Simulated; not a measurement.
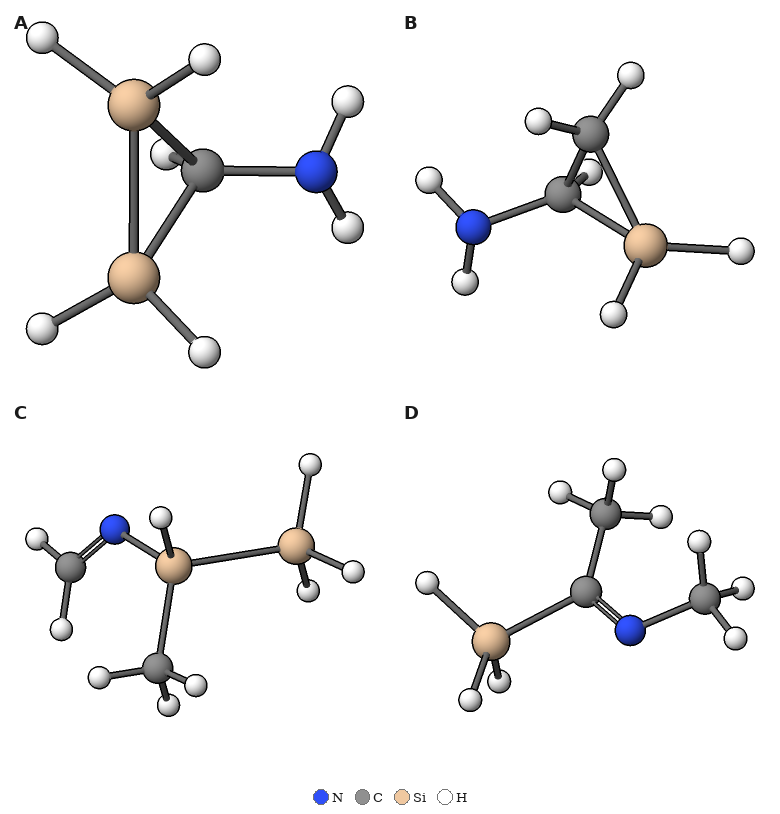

```sh
dft run in.yaml --threads 2 --pin off --events-out ev --progress --plain --max-ram 4352MiB
```

```yaml
crystal:
  periodic: [false, false, false]
  atoms:
    - {symbol: N, position_ang: [-1.353111, 0.856232, -0.305266]}
    - {symbol: C, position_ang: [0.056485, 0.612669, -0.088523]}
    - {symbol: Si, position_ang: [0.453778, -0.638969, 1.304027]}
    - {symbol: Si, position_ang: [0.732644, -0.984273, -0.898568]}
    - {symbol: H, position_ang: [-1.531541, 1.239535, -1.224797]}
    - {symbol: H, position_ang: [-1.735248, 1.491699, 0.383539]}
    - {symbol: H, position_ang: [0.743052, 1.466751, -0.135548]}
    - {symbol: H, position_ang: [1.599945, -0.302910, 2.183381]}
    - {symbol: H, position_ang: [-0.721908, -1.163689, 2.034694]}
    - {symbol: H, position_ang: [-0.249138, -1.748781, -1.700490]}
    - {symbol: H, position_ang: [2.070242, -0.885363, -1.531748]}
basis:
  gaussian: {orbitals: def2-TZVPP}
hamiltonian: {xc: {name: BLYP}, dispersion: d4}
output: {orbitals: {seedname: orbitals}}
```

**Which picture belongs to the input above?**

A. The file holds CH7NSi2, `NC1[SiH2][SiH2]1`.

Time and hardware: 4 timed runs behind this (inputs of 11 to 14 atoms) took 3.5 to 46 s of wall time each, on 2 to 4 threads of Arm Neoverse N1 or Arm Neoverse V1. The hosts were shared with other jobs. The program was a development build.
